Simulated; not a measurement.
# Run report: GePH6Cl, geometry relaxation

- system: GePH6Cl
- method: RKS PBE/def2-SVP

The input holds or restrains some coordinates. It belongs to a series of runs on one base structure; here: pulled along the bonds that form and break, towards end B. Figures and captions count atoms from 1; the log counts them from 0 in places.

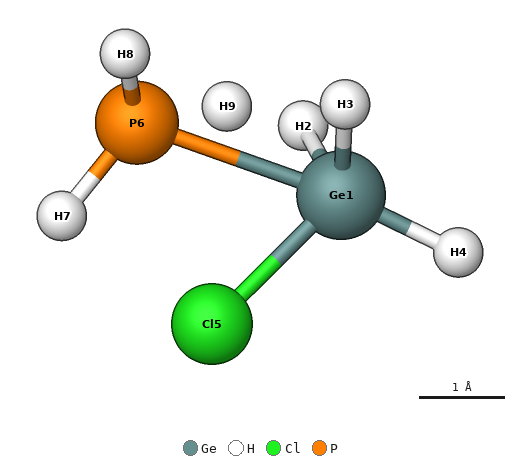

*The structure as given in the input (ball-and-stick view, seen at a tilt; atoms are numbered from 1 in the order of the input). Sticks mark near contacts.*

Bond lengths as drawn: Cl–Ge 2.22 Å, Ge–H 1.55 to 1.90 Å, Ge–P 2.57 Å and H–P 1.42 Å.

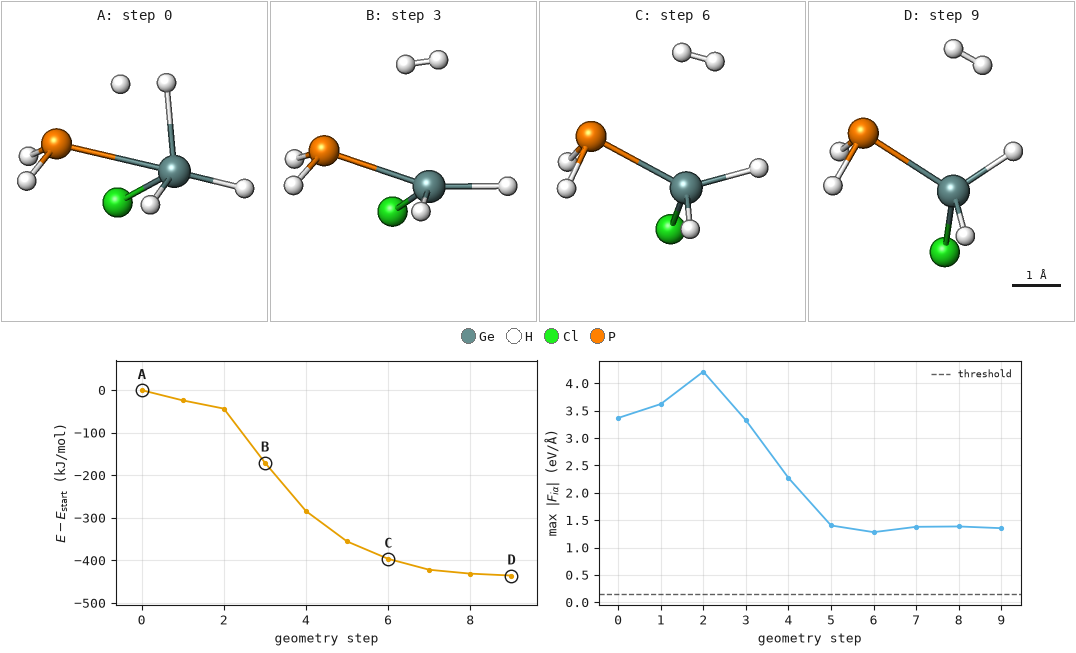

*Frames of the restrained relaxation (ball-and-stick view, seen at a tilt) above the curves, on which the letters mark them (the first geometry is step 0 here and step 1 in the log).*

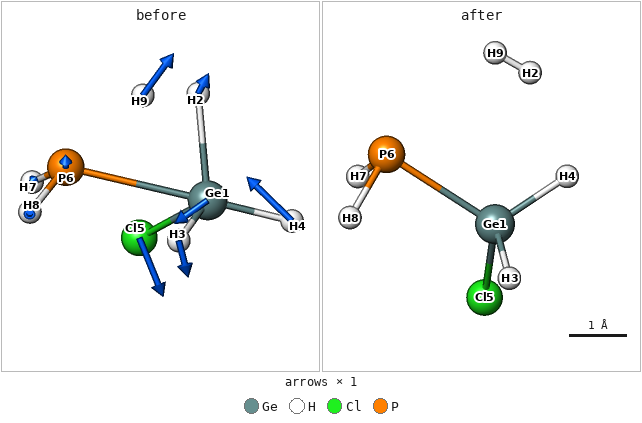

*Before (left) and after (right) the restrained relaxation, at one scale (ball-and-stick view, seen at a tilt). The blue arrows give the displacements, at true length.*

After 9 geometry steps the energy has fallen by 435.5 kJ/mol. The largest force component goes from 3.4 to 1.4 eV/Å. The atom that moves furthest after the best rigid fit is Cl5 (1.14 Å). By element the largest moves are Cl 1.14 Å, H 1.13 Å, Ge 0.73 Å, P 0.27 Å. Among the contacts that change: Ge1–H2 1.900 → 2.762 Å, Ge1–P6 2.570 → 2.291 Å, H2–H9 0.976 → 0.723 Å, Ge1–Cl5 2.218 → 2.196 Å. New bonds form: H2–H9 (0.98 → 0.72 Å). Among the angles that change: H4–Ge1–P6 173.4° → 114.5°, Cl5–Ge1–P6 64.4° → 110.2°, H3–Ge1–P6 75.8° → 111.6°. (Atoms are counted from 1 in the order of the input.)

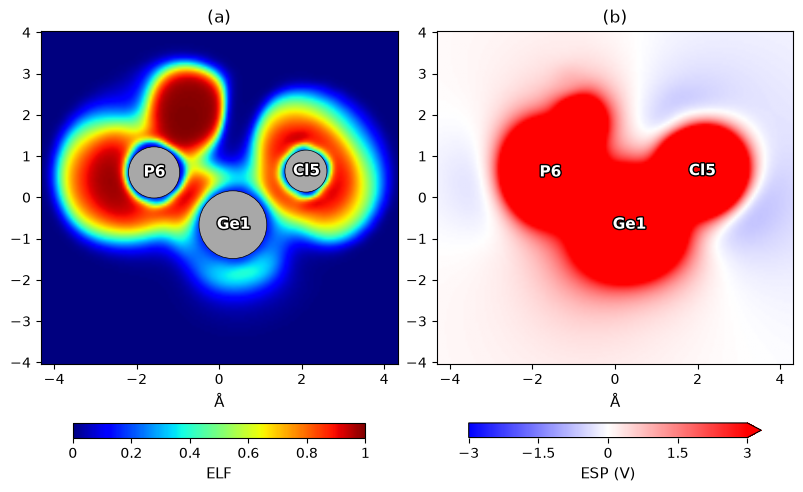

*(a) ELF; (b) molecular electrostatic potential on the plane of atoms Cl5, Ge1 and P6. Grey discs, where drawn, cover atomic cores.*

Atoms in the plane: Ge, Cl and P. Ge–Cl (2.20 Å): the ELF peaks at about 0.85 in the valence shell of Cl, 0.9 Å from its nucleus, and is about 0.65 at the midpoint. Ge–P (2.29 Å): the ELF peaks at about 0.90 between the atoms (a shared electron pair).

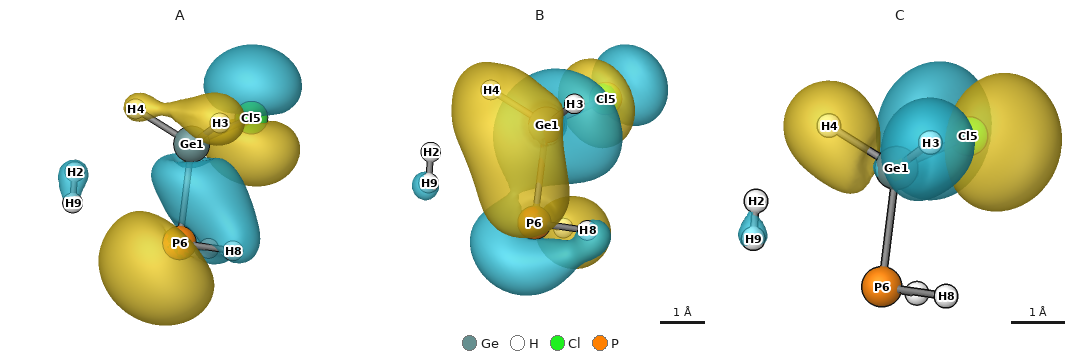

*Three frontier orbitals at ±0.08 Å⁻³ᐟ² (yellow and cyan are the two phases).*

C is the HOMO−1 (−7.05 eV). A is the HOMO (−6.57 eV). B is the LUMO (−1.50 eV). By Hirshfeld shares it lies mainly on Ge1 (35 %), P6 (25 %) and Cl5 (20 %). The HOMO–LUMO gap is 5.07 eV between the orbital energies.

The input and output of the run follow.

## Input file
```yaml
crystal:
  periodic: [false, false, false]
  atoms:
    - { symbol: Ge, position_ang: [0.0, 0.0, 0.0] }
    - { symbol: H, position_ang: [0.0, 0.0, 1.9] }
    - { symbol: H, position_ang: [1.4616, 0.0, -0.5162] }
    - { symbol: H, position_ang: [-0.73, 1.2648, -0.5162] }
    - { symbol: Cl, position_ang: [-1.0456, -1.8115, -0.7393] }
    - { symbol: P, position_ang: [0.9563, -2.2436, 0.8104] }
    - { symbol: H, position_ang: [0.0638, -3.2922, 0.4636] }
    - { symbol: H, position_ang: [2.2156, -2.472, 0.1953] }
    - { symbol: H, position_ang: [0.3821, -0.8964, 1.9571] }
basis:
  gaussian: { orbitals: def2-SVP }
hamiltonian:
  xc: pbe
relax:
  f_tol: 0.15
  max_steps: 25
  restrain:
    - { distance: [0, 5], at: 2.27, k: 30.0 }
    - { distance: [8, 1], at: 0.66, k: 30.0 }
    - { distance: [0, 1], at: 2.75, k: 30.0 }
    - { distance: [8, 5], at: 2.62, k: 30.0 }
output:
  orbitals: {}
```

Command:
```bash
dft run input.yaml --threads 2 --pin off --max-ram 3072MiB --backend cpu --events-out ev --progress --plain --runs-dir out
```

## Log
```
The last accepted step is kept in [file] (removed where the run ends without a failure and the disk answers)
Engine: dft, x86_64-unknown-linux-gnu
Functional definition: PBE
  parameter kappa = 0.804
  parameter beta = 0.06672455060314922
  exchange = pbe_x(kappa = kappa, mu = beta*pi^2/3)
  correlation = pbe_c(beta = beta)
1101 factors; their error is unknown
mean field evaluation 1: about -78389.1704 eV, gradient 2.6e1 eV
mean field evaluation 2: about -78381.7231 eV, gradient 5.1e1 eV
mean field evaluation 4: about -78390.5328 eV, gradient 3.3e0 eV
mean field evaluation 8: about -78390.5768 eV, gradient 2.6e-1 eV
mean field evaluation 16: about -78390.5243 eV, gradient 1.5e-4 eV
mean field -78390.52430348 eV, -2880.7986331470 hartree, gradient 3.9e-5 eV, S^2 0.000000; 1 other end points of the search recorded, 0 dependent functions left out
the calculation of the forces begins
reference -78390.52433685 eV, -2880.7986343736 hartree; 35, 35 occupied and 63, 63 virtual orbitals, 1101 factors
relax step   1: F+E_penalty+E_count = -78390.52430348 eV  Δ(F+E_penalty+E_count) = +0.000e0 eV  max|allowed force component| = 3.368e0 eV/Å  E_restraint = 22.35072789 eV  max|allowed force component, restraints' pulls added| = 2.620e1 eV/Å  Δτ_max = 0.0000 Å  (40 SCF iters, accepted)
  distance Ge 0 - P 5 = 2.5700 Å
  distance H 8 - H 1 = 0.9761 Å
  distance Ge 0 - H 1 = 1.9000 Å
  distance H 8 - P 5 = 1.8600 Å
these checks for a lower state are left out or cut short: starts, cluster_reference, orbital_swaps, neighbouring_geometries, increment
1101 factors; their error is unknown
mean field -78390.77321641 eV, -2880.8077805285 hartree, gradient 7.1e-6 eV, S^2 0.000000; 0 other end points of the search recorded, 0 dependent functions left out
[... from here on the field's lines of each further geometry are left out, up to the last ...]
relax step   2: F+E_penalty+E_count = -78390.77321641 eV  Δ(F+E_penalty+E_count) = -2.489e-1 eV  max|allowed force component| = 3.622e0 eV/Å  E_restraint = 8.79778873 eV  max|allowed force component, restraints' pulls added| = 1.579e1 eV/Å  Δτ_max = 0.1947 Å  (36 SCF iters, accepted)
relax step   3: F+E_penalty+E_count = -78390.97321021 eV  Δ(F+E_penalty+E_count) = -2.000e-1 eV  max|allowed force component| = 4.214e0 eV/Å  E_restraint = 2.21512927 eV  max|allowed force component, restraints' pulls added| = 7.334e0 eV/Å  Δτ_max = 0.1946 Å  (35 SCF iters, accepted)
relax step   4: F+E_penalty+E_count = -78392.28871567 eV  Δ(F+E_penalty+E_count) = -1.316e0 eV  max|allowed force component| = 3.326e0 eV/Å  E_restraint = 0.30845002 eV  max|allowed force component, restraints' pulls added| = 2.461e0 eV/Å  Δτ_max = 0.1950 Å  (34 SCF iters, accepted)
relax step   5: F+E_penalty+E_count = -78393.46785860 eV  Δ(F+E_penalty+E_count) = -1.179e0 eV  max|allowed force component| = 2.272e0 eV/Å  E_restraint = 0.08797790 eV  max|allowed force component, restraints' pulls added| = 1.296e0 eV/Å  Δτ_max = 0.1947 Å  (31 SCF iters, accepted)
relax step   6: F+E_penalty+E_count = -78394.20697361 eV  Δ(F+E_penalty+E_count) = -7.391e-1 eV  max|allowed force component| = 1.404e0 eV/Å  E_restraint = 0.09960437 eV  max|allowed force component, restraints' pulls added| = 1.056e0 eV/Å  Δτ_max = 0.1947 Å  (26 SCF iters, accepted)
relax step   7: F+E_penalty+E_count = -78394.63045049 eV  Δ(F+E_penalty+E_count) = -4.235e-1 eV  max|allowed force component| = 1.282e0 eV/Å  E_restraint = 0.09961321 eV  max|allowed force component, restraints' pulls added| = 7.763e-1 eV/Å  Δτ_max = 0.1948 Å  (27 SCF iters, accepted)
relax step   8: F+E_penalty+E_count = -78394.89658003 eV  Δ(F+E_penalty+E_count) = -2.661e-1 eV  max|allowed force component| = 1.379e0 eV/Å  E_restraint = 0.08439756 eV  max|allowed force component, restraints' pulls added| = 4.867e-1 eV/Å  Δτ_max = 0.2000 Å  (27 SCF iters, accepted)
relax step   9: F+E_penalty+E_count = -78394.99087998 eV  Δ(F+E_penalty+E_count) = -9.430e-2 eV  max|allowed force component| = 1.386e0 eV/Å  E_restraint = 0.07917330 eV  max|allowed force component, restraints' pulls added| = 3.875e-1 eV/Å  Δτ_max = 0.1999 Å  (25 SCF iters, accepted)
the calculation of the forces begins
reference -78395.03774189 eV, -2880.9644989495 hartree; 35, 35 occupied and 63, 63 virtual orbitals, 1101 factors
relax step  10: F+E_penalty+E_count = -78395.03770932 eV  Δ(F+E_penalty+E_count) = -4.683e-2 eV  max|allowed force component| = 1.354e0 eV/Å  E_restraint = 0.06952501 eV  max|allowed force component, restraints' pulls added| = 1.009e-1 eV/Å  Δτ_max = 0.2000 Å  (27 SCF iters, accepted)
  distance Ge 0 - P 5 = 2.2914 Å
  distance H 8 - H 1 = 0.7229 Å
  distance Ge 0 - H 1 = 2.7619 Å
  distance H 8 - P 5 = 2.6286 Å
1101 factors; their error is unknown
mean field evaluation 96: about -78395.0886 eV, gradient 2.0e-1 eV
mean field -78395.03770932 eV, -2880.9644977523 hartree, gradient 6.5e-6 eV, S^2 0.000000; 1 other end points of the search recorded, 0 dependent functions left out
the calculation of the forces begins
reference -78395.03774189 eV, -2880.9644989495 hartree; 35, 35 occupied and 63, 63 virtual orbitals, 1101 factors
Total energy: -78395.03774189 eV, -2880.9644989495 hartree
Atom 0 at     0.217743    -0.581370    -0.363993 Å, force    -0.273481     0.429473    -0.732162 eV/Å
Atom 1 at    -0.041234     0.208112     2.269990 Å, force    -0.884492     1.354184    -0.694357 eV/Å
Atom 2 at     1.327898     0.100682    -1.215804 Å, force     0.000361    -0.016657     0.083198 eV/Å
Atom 3 at    -0.633639     0.501973     0.347536 Å, force     0.024422    -0.044608    -0.013968 eV/Å
Atom 4 at    -1.165397    -1.501799    -1.799861 Å, force    -0.004858    -0.029023    -0.043445 eV/Å
Atom 5 at     1.084849    -2.177183     1.033119 Å, force     0.421969    -0.597101     0.172563 eV/Å
Atom 6 at     0.154177    -3.171916     0.564124 Å, force    -0.014236     0.023397     0.023242 eV/Å
Atom 7 at     2.068515    -2.542148     0.041004 Å, force    -0.045050    -0.053456     0.017464 eV/Å
Atom 8 at     0.290888    -0.287250     2.678585 Å, force     0.775366    -1.066209     1.187464 eV/Å
Dipole moment:     0.243025     0.042291     0.174613 e Å
```

## Trajectory as extended XYZ (Å, eV, eV/Å), 10 frames, from step=1 to step=10
```
9
Properties=species:S:1:pos:R:3:forces:R:3 step=1 energy=-78390.52430
Ge    0.0000    0.0000    0.0000    1.1697  -1.0261  -0.1117
H     0.0000    0.0000    1.9000    0.0836  -0.2194   0.1492
H     1.4616    0.0000   -0.5162    0.1380   0.9154  -0.5110
H    -0.7300    1.2648   -0.5162   -0.3622   0.1953   0.1769
Cl   -1.0456   -1.8115   -0.7393   -3.3677   0.7850  -2.7531
P     0.9563   -2.2436    0.8104    0.7630   0.6455   1.8773
H     0.0638   -3.2922    0.4636    0.9313  -0.7858   0.4508
H     2.2156   -2.4720    0.1953    0.4516  -0.6387   0.0967
H     0.3821   -0.8964    1.9571    0.1927   0.1288   0.6248
9
Properties=species:S:1:pos:R:3:forces:R:3 step=2 energy=-78390.77322
Ge    0.0368   -0.0777   -0.1420    0.2167  -0.1048   0.4726
H     0.0112   -0.0262    2.0873   -0.4176   0.9135   0.2830
H     1.4767    0.0102   -0.5296    1.0498   0.8429  -1.2720
H    -0.7308    1.2608   -0.5140    0.0221  -0.3560   0.3590
Cl   -1.0911   -1.8126   -0.7795   -3.1708   0.2307  -2.7933
P     0.9730   -2.2644    0.7115    0.2462   0.9028   3.6221
H     0.0712   -3.3089    0.4651    0.7483  -1.0620  -0.3172
H     2.2344   -2.4841    0.1880    0.9206  -0.7583  -0.9527
H     0.3222   -0.7480    2.0681    0.3847  -0.6088   0.5986
9
Properties=species:S:1:pos:R:3:forces:R:3 step=3 energy=-78390.97321
Ge    0.0796   -0.1745   -0.2546   -0.2020   0.2988   0.6198
H    -0.0035    0.0053    2.2553   -1.5879   3.6077   0.4458
H     1.5091    0.0265   -0.5688    1.4174   0.8627  -1.4904
H    -0.7210    1.2379   -0.5009    0.3578  -1.0182   0.6414
Cl   -1.1546   -1.8169   -0.8400   -3.2523   0.0333  -2.7491
P     0.9843   -2.2692    0.6467    0.3327   0.7521   4.2143
H     0.0893   -3.3297    0.4470    0.5568  -0.7477  -0.6101
H     2.2498   -2.4989    0.1550    0.9008  -0.5212  -1.1228
H     0.2709   -0.6313    2.2151    1.4767  -3.2674   0.0512
9
Properties=species:S:1:pos:R:3:forces:R:3 step=4 energy=-78392.28872
Ge    0.1352   -0.2996   -0.2922   -0.2748  -0.0544  -0.0824
H    -0.0444    0.0938    2.3831   -1.2900   2.8714   0.3596
H     1.5588    0.0642   -0.6481    0.8380   0.6758  -1.1646
H    -0.6893    1.1553   -0.4525    0.5023  -1.3479   0.8546
Cl   -1.2993   -1.7987   -0.9696   -1.9023   0.3471  -1.8015
P     1.0137   -2.2673    0.6683    0.2310   0.4225   3.3256
H     0.1262   -3.3399    0.4125    0.3266  -0.1678  -0.5867
H     2.2664   -2.5089    0.1059    0.4062  -0.2024  -0.9115
H     0.2365   -0.5499    2.3473    1.1630  -2.5443   0.0069
9
Properties=species:S:1:pos:R:3:forces:R:3 step=5 energy=-78393.46786
Ge    0.1906   -0.4262   -0.2922   -0.6082   0.6270  -0.6726
H    -0.0821    0.1670    2.4039   -1.0024   2.1617   0.0539
H     1.5805    0.1117   -0.7456    0.1607   0.0785  -0.8432
H    -0.6469    1.0217   -0.3483    0.5227  -1.2962   0.8534
Cl   -1.4205   -1.7395   -1.1099   -0.3846   0.4007  -0.9440
P     1.0568   -2.2784    0.7777    0.2712  -0.2031   2.2721
H     0.1554   -3.3185    0.3739    0.3094   0.1691  -0.4132
H     2.2593   -2.5047    0.0500   -0.1599  -0.0495  -0.5885
H     0.2108   -0.4842    2.4452    0.8909  -1.8881   0.2821
9
Properties=species:S:1:pos:R:3:forces:R:3 step=6 energy=-78394.20697
Ge    0.2248   -0.4885   -0.2844   -0.6437   0.8336  -0.9469
H    -0.1135    0.2055    2.3743   -0.6918   1.4037  -0.1302
H     1.5767    0.0807   -0.8937   -0.3444  -0.2315  -0.5163
H    -0.6204    0.9132   -0.1888    0.5343  -1.0556   0.6868
Cl   -1.4252   -1.6933   -1.2385    0.2598   0.4100  -0.5121
P     1.0788   -2.2727    0.8998    0.4405  -0.6128   1.0095
H     0.1879   -3.2730    0.3415    0.2760   0.3396  -0.0520
H     2.2025   -2.4857    0.0033   -0.4085   0.0615  -0.0378
H     0.1921   -0.4371    2.5413    0.5779  -1.1486   0.4990
9
Properties=species:S:1:pos:R:3:forces:R:3 step=7 energy=-78394.63045
Ge    0.2347   -0.5284   -0.2933   -0.4154   0.8044  -0.8924
H    -0.1275    0.2098    2.3384   -0.6612   1.2816  -0.2473
H     1.5259    0.0331   -1.0315   -0.4434  -0.2697  -0.2921
H    -0.5781    0.8286   -0.0185    0.4021  -0.7763   0.4559
Cl   -1.3838   -1.6494   -1.3532    0.3035   0.3071  -0.3287
P     1.0912   -2.2559    0.9744    0.3798  -0.5812   0.3714
H     0.2091   -3.2191    0.3433    0.1523   0.2165   0.1189
H     2.1538   -2.4652    0.0019   -0.2543   0.0447   0.1444
H     0.1785   -0.4043    2.5931    0.5366  -1.0272   0.6699
9
Properties=species:S:1:pos:R:3:forces:R:3 step=8 energy=-78394.89658
Ge    0.2301   -0.5509   -0.3031   -0.3092   0.6685  -0.9662
H    -0.1090    0.1944    2.3332   -0.7271   1.3791  -0.4231
H     1.4112   -0.0208   -1.1862   -0.1506  -0.1108  -0.0874
H    -0.5454    0.7563    0.1197    0.2381  -0.4867   0.3194
Cl   -1.3031   -1.5785   -1.5131    0.0592   0.1016  -0.1853
P     1.0846   -2.2325    1.0143    0.2813  -0.4387   0.4386
H     0.2085   -3.1920    0.3874    0.0678   0.0630   0.0418
H     2.1378   -2.4392    0.0509   -0.0533  -0.0619  -0.0087
H     0.1893   -0.3878    2.6516    0.5938  -1.1141   0.8708
9
Properties=species:S:1:pos:R:3:forces:R:3 step=9 energy=-78394.99088
Ge    0.2060   -0.5878   -0.3436   -0.3094   0.6297  -0.6927
H    -0.0856    0.2273    2.2820   -0.7477   1.3856  -0.5188
H     1.3829    0.0053   -1.1803   -0.1250  -0.0767  -0.1330
H    -0.5328    0.6466    0.2863    0.0762  -0.3875  -0.0277
Cl   -1.3006   -1.5386   -1.6571    0.2125   0.1664   0.0445
P     1.0791   -2.2132    1.0238    0.2204  -0.4858   0.3166
H     0.2166   -3.2072    0.4399    0.0169  -0.0187   0.0346
H     2.1256   -2.4530    0.0658    0.0124  -0.0838  -0.0432
H     0.2127   -0.3303    2.6379    0.6436  -1.1292   1.0198
9
Properties=species:S:1:pos:R:3:forces:R:3 step=10 energy=-78395.03771
Ge    0.2177   -0.5814   -0.3640   -0.2735   0.4295  -0.7322
H    -0.0412    0.2081    2.2700   -0.8845   1.3542  -0.6944
H     1.3279    0.1007   -1.2158    0.0004  -0.0167   0.0832
H    -0.6336    0.5020    0.3475    0.0244  -0.0446  -0.0140
Cl   -1.1654   -1.5018   -1.7999   -0.0049  -0.0290  -0.0434
P     1.0848   -2.1772    1.0331    0.4220  -0.5971   0.1726
H     0.1542   -3.1719    0.5641   -0.0142   0.0234   0.0232
H     2.0685   -2.5421    0.0410   -0.0450  -0.0535   0.0175
H     0.2909   -0.2873    2.6786    0.7754  -1.0662   1.1875
```

## Key numbers

| quantity | value |
| --- | --- |
| outcome | converged under the restraints of the input |
| total energy | −78395.0377 eV |
| mean-field energy | −78395.0377 eV |
| largest force (length of the vector) at the end, held atoms and coordinates included | 1.774 eV/Å |
| hardware | 2 threads of Intel Xeon (Granite Rapids), 32 GiB of memory available, shared host |
| wall time | 11 s (CPU time 20 s) |
| peak memory | 0.15 GiB |
